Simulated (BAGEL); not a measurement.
# ROHF/6-31G(d) (density fitting with qzvpp-jkfit, spherical functions) run of [C2H3BCl2]+ (SMILES [CH2][CH+]B(Cl)Cl)

Aim: the vertical doublet–quartet gap of [C2H3BCl2]+ at ROHF/6-31G* (density fitting with qzvpp-jkfit, spherical functions), from 2 runs. 

The results are computed with BAGEL 1.2.2.

1 further run of the same task is left out (set aside as unsound or not needed). Runs told in other sessions of the task aren't counted.

### Step 1. Starting point

[C2H3BCl2]+: 8 atoms, total charge +1, spin state doublet. SMILES: `[CH2][CH+]B(Cl)Cl`. The shape is that of a GFN2-xTB optimisation. This is one conformer, not always the lowest.

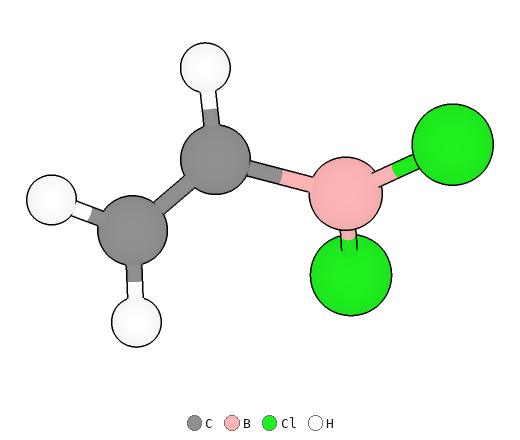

Viewed from a chosen angle; carbon grey, boron pink, chlorine green, hydrogen white.

### Step 2. A single-point energy at ROHF/6-31G(d) (density fitting with qzvpp-jkfit, spherical functions)

File calc.json:

```json
{ "bagel" : [

{
  "title" : "molecule",
  "basis" : "6-31gs.json",
  "df_basis" : "qzvpp-jkfit",
  "angstrom" : true,
  "geometry" : [
    { "atom" : "C", "xyz" : [    0.032910,   -0.814150,    1.031200 ] },
    { "atom" : "C", "xyz" : [    0.068300,    0.333400,    0.405360 ] },
    { "atom" : "B", "xyz" : [   -0.059630,    0.556770,   -1.204350 ] },
    { "atom" : "Cl", "xyz" : [   -1.513670,   -0.055230,   -1.812130 ] },
    { "atom" : "Cl", "xyz" : [    1.174130,    1.349160,   -2.011460 ] },
    { "atom" : "H", "xyz" : [    0.262120,   -0.875990,    2.093370 ] },
    { "atom" : "H", "xyz" : [   -0.175380,   -1.774730,    0.580170 ] },
    { "atom" : "H", "xyz" : [    0.211220,    1.280770,    0.917840 ] }
  ]
},
{ "title" : "rohf", "charge" : 1, "nopen" : 1 },
{ "title" : "print", "file" : "orbitals.molden", "orbitals" : true }

]}
```

The basis set 6-31G* is read from a file made from the Basis Set Exchange's data (not shown).

Started as:

```console
$ BAGEL_NUM_THREADS=1 BAGEL calc.json > calc.out
```

Output:

```text
* using 1 threads per process

  ===============================================================
  ===============================================================

  *** Geometry ***

  { "atom" : "C", "xyz" : [      0.062191,     -1.538521,      1.948686 ] },
  { "atom" : "C", "xyz" : [      0.129068,      0.630035,      0.766019 ] },
  { "atom" : "B", "xyz" : [     -0.112684,      1.052143,     -2.275892 ] },
  { "atom" : "Cl", "xyz" : [     -2.860422,     -0.104370,     -3.424429 ] },
  { "atom" : "Cl", "xyz" : [      2.218784,      2.549543,     -3.801109 ] },
  { "atom" : "H", "xyz" : [      0.495335,     -1.655381,      3.955896 ] },
  { "atom" : "H", "xyz" : [     -0.331420,     -3.353754,      1.096362 ] },
  { "atom" : "H", "xyz" : [      0.399148,      2.420305,      1.734466 ] },

  Number of auxiliary basis functions:      535

  Since a DF basis is specified, we compute 2- and 3-index integrals:
    o Being stored without compression. Storage requirement is 0.030 GB

  Number of basis functions:       84
  Number of electrons      :       54

    * METHOD: MOLECULE                             0.29

  *** Open-shell HF ***

  === Nuclear Repulsion ===
   233.9114796543

      * DIIS with orbital gradients will be used.

  === ROHF iteration (6-31gs.json) ===
      0      -1020.72026013          0.02134653           0.20
      1      -1020.80036571          0.01018552           0.19
      2      -1020.81728899          0.00600403           0.15
      3      -1020.82594048          0.00251644           0.15
      4      -1020.83318768          0.00204649           0.15
      5      -1020.83841581          0.00182586           0.15
      6      -1020.84598849          0.00135082           0.15
      7      -1020.84952783          0.00082594           0.15
      8      -1020.85086278          0.00033448           0.15
      9      -1020.85103088          0.00017951           0.15
     10      -1020.85106247          0.00008561           0.15
     11      -1020.85106355          0.00004808           0.15
     12      -1020.85106735          0.00001798           0.15
     13      -1020.85106666          0.00000711           0.16
     14      -1020.85106695          0.00000344           0.15
     15      -1020.85106706          0.00000174           0.15
     16      -1020.85106716          0.00000114           0.15
     17      -1020.85106717          0.00000069           0.15
     18      -1020.85106718          0.00000033           0.15
     19      -1020.85106719          0.00000015           0.15
     20      -1020.85106719          0.00000007           0.15
     21      -1020.85106720          0.00000004           0.15
     22      -1020.85106720          0.00000002           0.15
     23      -1020.85106720          0.00000001           0.17
    * SCF iteration converged.

    * S^2 (ROHF) is 0.7500

    * Permanent dipole moment:
           (   -0.314092,     0.957263,    -2.939286) a.u.

    * METHOD: ROHF                                 3.90

    * METHOD: PRINT                                0.01

  ===============================================================
```

It took 4.5 s on 1 thread of Arm Neoverse V2, shared host; peak memory 0.13 GiB.

### Step 3. The quartet

File job.json:

```json
{ "bagel" : [

{
  "title" : "molecule",
  "basis" : "6-31gs.json",
  "df_basis" : "qzvpp-jkfit",
  "angstrom" : "true",
  "geometry" : [
    { "atom" : "C", "xyz" : [       0.032910,      -0.814150,       1.031200 ] },
    { "atom" : "C", "xyz" : [       0.068300,       0.333400,       0.405360 ] },
    { "atom" : "B", "xyz" : [      -0.059630,       0.556770,      -1.204350 ] },
    { "atom" : "Cl", "xyz" : [      -1.513670,      -0.055230,      -1.812130 ] },
    { "atom" : "Cl", "xyz" : [       1.174130,       1.349160,      -2.011460 ] },
    { "atom" : "H", "xyz" : [       0.262120,      -0.875990,       2.093370 ] },
    { "atom" : "H", "xyz" : [      -0.175380,      -1.774730,       0.580170 ] },
    { "atom" : "H", "xyz" : [       0.211220,       1.280770,       0.917840 ] }
  ]
},

{
  "title" : "rohf",
  "charge" : 1,
  "nopen" : 3
},

{
  "title" : "print",
  "file" : "orbitals.molden",
  "orbitals" : "true"
}

]}
```

The basis set 6-31G* is read from a file made from the Basis Set Exchange's data (not shown).

Started as:

```console
$ BAGEL_NUM_THREADS=1 BAGEL job.json > job.out
```

Output:

```text
* using 1 threads per process

  ===============================================================
  ===============================================================

  *** Geometry ***

  { "atom" : "C", "xyz" : [      0.062191,     -1.538521,      1.948686 ] },
  { "atom" : "C", "xyz" : [      0.129068,      0.630035,      0.766019 ] },
  { "atom" : "B", "xyz" : [     -0.112684,      1.052143,     -2.275892 ] },
  { "atom" : "Cl", "xyz" : [     -2.860422,     -0.104370,     -3.424429 ] },
  { "atom" : "Cl", "xyz" : [      2.218784,      2.549543,     -3.801109 ] },
  { "atom" : "H", "xyz" : [      0.495335,     -1.655381,      3.955896 ] },
  { "atom" : "H", "xyz" : [     -0.331420,     -3.353754,      1.096362 ] },
  { "atom" : "H", "xyz" : [      0.399148,      2.420305,      1.734466 ] },

  Number of auxiliary basis functions:      535

  Since a DF basis is specified, we compute 2- and 3-index integrals:
    o Being stored without compression. Storage requirement is 0.030 GB

  Number of basis functions:       84
  Number of electrons      :       54

    * METHOD: MOLECULE                             0.26

  *** Open-shell HF ***

  === Nuclear Repulsion ===
   233.9114796543

      * DIIS with orbital gradients will be used.

  === ROHF iteration (6-31gs.json) ===
      0      -1020.55114278          0.01932059           0.15
      1      -1020.63359203          0.00787556           0.15
      2      -1020.64866161          0.00479352           0.19
      3      -1020.65425869          0.00173822           0.19
      4      -1020.65713251          0.00077503           0.19
      5      -1020.65831627          0.00036605           0.19
      6      -1020.65868251          0.00019881           0.19
      7      -1020.65880642          0.00012156           0.19
      8      -1020.65883842          0.00005075           0.17
      9      -1020.65887718          0.00002114           0.15
     10      -1020.65888575          0.00001199           0.15
     11      -1020.65889121          0.00000677           0.15
     12      -1020.65889065          0.00000286           0.15
     13      -1020.65889236          0.00000149           0.15
     14      -1020.65889258          0.00000094           0.15
     15      -1020.65889271          0.00000048           0.14
     16      -1020.65889275          0.00000022           0.15
     17      -1020.65889284          0.00000012           0.14
     18      -1020.65889285          0.00000006           0.15
     19      -1020.65889286          0.00000004           0.15
     20      -1020.65889286          0.00000002           0.15
     21      -1020.65889287          0.00000001           0.15
    * SCF iteration converged.

    * S^2 (ROHF) is 3.7500

    * Permanent dipole moment:
           (   -0.189380,     0.166768,    -1.475247) a.u.

    * METHOD: ROHF                                 3.69

    * METHOD: PRINT                                0.01

  ===============================================================
```

It took 4.2 s on 1 thread of Arm Neoverse V2, shared host; peak memory 0.13 GiB.

### Step 4. Outcome

Level: ROHF/6-31G* (density fitting with qzvpp-jkfit, spherical functions).

| quantity | value |
| --- | --- |
| doublet: total energy | -1020.85107 Eh |
| doublet: ⟨S²⟩ | 0.750 |
| quartet: total energy | -1020.65889 Eh |
| quartet: ⟨S²⟩ | 3.750 |
| vertical energy of the quartet above the doublet | 5.229 eV |

**Reading.** At this shape the quartet lies 5.23 eV (121 kcal/mol) above the doublet.
